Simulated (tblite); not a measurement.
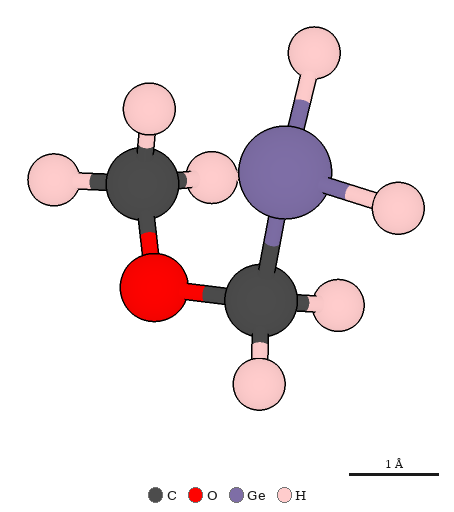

Starting structure of C₂H₇GeO (multiplicity 2). The picture is a ball-and-stick view, seen from a free direction.

These are results of GFN2-xTB geometry optimisation, gas phase (tblite), not measurements.

```xyz
11

C    -1.4811    0.4060    0.0504
O    -0.9059   -0.7834    0.3672
C     0.3508   -0.9832   -0.1787
Ge    1.5884    0.4180    0.3805
H    -1.6201    0.4749   -1.0442
H    -0.8244    1.2269    0.4288
H    -2.4834    0.4922    0.5359
H     0.7622   -1.9383    0.1995
H     0.3256   -1.0423   -1.2921
H     2.9868   -0.0416   -0.1355
H     1.3064    1.7735   -0.2978
```

Question: Where does the relaxation end?

Answer: The largest move after the best rigid fit is that of H11, 0.42 Å. By element the largest moves are H 0.42 Å, Ge 0.17 Å, C 0.09 Å, O 0.07 Å. Some distances before and after: C3–Ge4 1.951 → 2.076 Å, C1–O2 1.359 → 1.401 Å, Ge4–H11 1.542 → 1.579 Å, C1–H7 1.117 → 1.088 Å. Bond angles that change, for instance: H10–Ge4–H11 106.1° → 95.6°, C3–Ge4–H11 112.9° → 103.7°, Ge4–C3–H9 109.8° → 101.6°. The energy falls by 0.342 eV in 65 geometry steps. The run took 0.19 s on 1 thread of Arm Neoverse V2, on a shared host.

History of the run:

```csv
step,"E − E(0), eV"
0,0.0000
1,-0.1222
2,-0.1782
3,-0.2189
4,-0.2412
5,-0.2537
6,-0.2665
7,-0.2802
8,-0.2915
9,-0.3010
10,-0.3084
13,-0.3166
16,-0.3239
19,-0.3294
22,-0.3333
24,-0.3349
27,-0.3360
30,-0.3373
33,-0.3386
36,-0.3392
39,-0.3395
42,-0.3397
45,-0.3400
48,-0.3404
51,-0.3408
53,-0.3409
56,-0.3412
59,-0.3414
62,-0.3416
65,-0.3416
```

Final geometry:

```xyz
11

C    -1.5615    0.3842    0.0784
O    -0.9460   -0.8404    0.3680
C     0.3411   -0.9428   -0.1259
Ge    1.7041    0.5051    0.4699
H    -1.5763    0.5783   -1.0009
H    -1.0265    1.2083    0.5734
H    -2.5796    0.3278    0.4589
H     0.7192   -1.9218    0.1641
H     0.3737   -0.8402   -1.2204
H     3.0155   -0.0979   -0.1371
H     1.5416    1.6421   -0.6143
```

After the run, drawn alike:

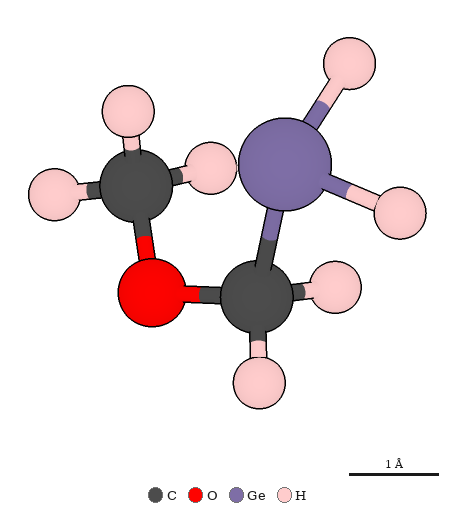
